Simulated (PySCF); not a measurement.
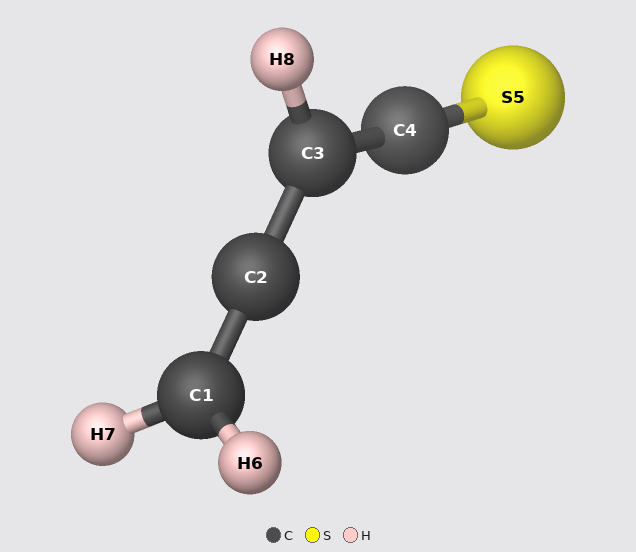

State: neutral, doublet. Computed geometry: GFN2-xTB optimisation. No frequency run is at hand to confirm it as a minimum. Method: UKS B3LYP, pcH-1 on C H S, non-relativistic (PySCF 2.14.0). The run warned: orbitally degenerate or nearly so: second-order g, spin-orbit hyperfine and D do not apply. Fermi-contact and spin-dipolar terms alone, no spin-orbit part.

Question: Which nucleus has the largest dipolar (anisotropic) hyperfine coupling?

Answer: 13C at C2: principal values −52.4, −39.4, 91.8 MHz.

List the isotropic and dipolar parts for the nuclei with the largest dipolar parts, one of each equivalent set.

```
atom  isotope  a_iso (MHz)  dipolar part (MHz)
  C2      13C         52.4  −52.4, −39.4, 91.8
  C4      13C         55.2  −44.7, −39.9, 84.6
  S5      33S          0.4  −24.8, −21.0, 45.8
  C3      13C        −47.1    −24.0, 9.0, 15.1
  C1      13C        −40.7      −9.5, 2.3, 7.2
  H8       1H         15.6     −4.9, −0.8, 5.6
  H6       1H        109.9     −2.9, −2.2, 5.2
```

The PySCF run behind this (8 atoms in its input) took 17 s of wall time on one thread of Arm Neoverse V1, with a peak memory of 0.62 GiB. The host was shared with other jobs, which can slow a run.
